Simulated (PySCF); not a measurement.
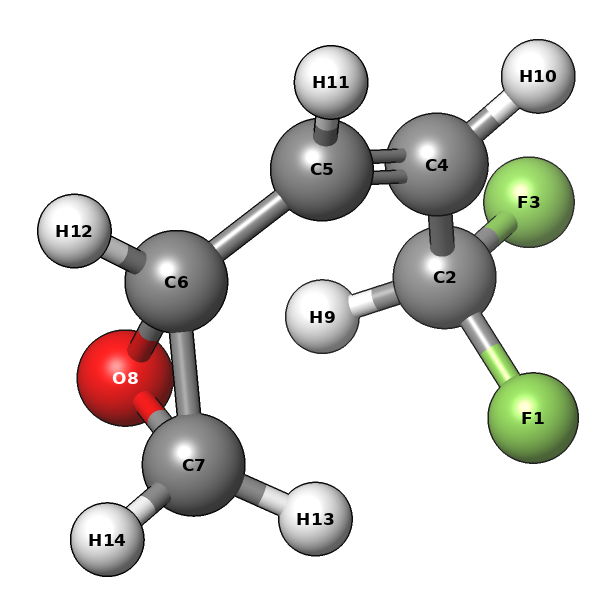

The geometry was computed by an optimisation with GFN2-xTB. No frequency run is at hand to confirm it as a minimum. Properties computed with B3LYP/pcJ-1 indirect spin-spin coupling, non-relativistic, gas phase (PySCF 2.14.0). Isotopes: 13C, 19F, 1H, 17O.

Give the spin–spin coupling constants of these pairs, with the number of bonds between them: F1/C2, C2/F3, F1/C4, F1/F3, F1/H9, F3/H9, F3/C4, F1/H10, F1/C5.

```
   pair  bonds apart  J (Hz)
 F1, C2            1  −287.5
 C2, F3            1  −289.2
 F1, C4            2    17.6
 F1, F3            2   310.3
 F1, H9            2    62.8
 F3, H9            2    63.5
 F3, C4            2    34.4
F1, H10            3     2.6
 F1, C5            3     8.9
```

Density functionals are unreliable for couplings to fluorine, so those rows may be far off.

Run time: the B3LYP/pcJ-1 indirect spin-spin coupling run behind this (14 atoms in its input) took 70 s of wall time on one thread (processor not recorded).
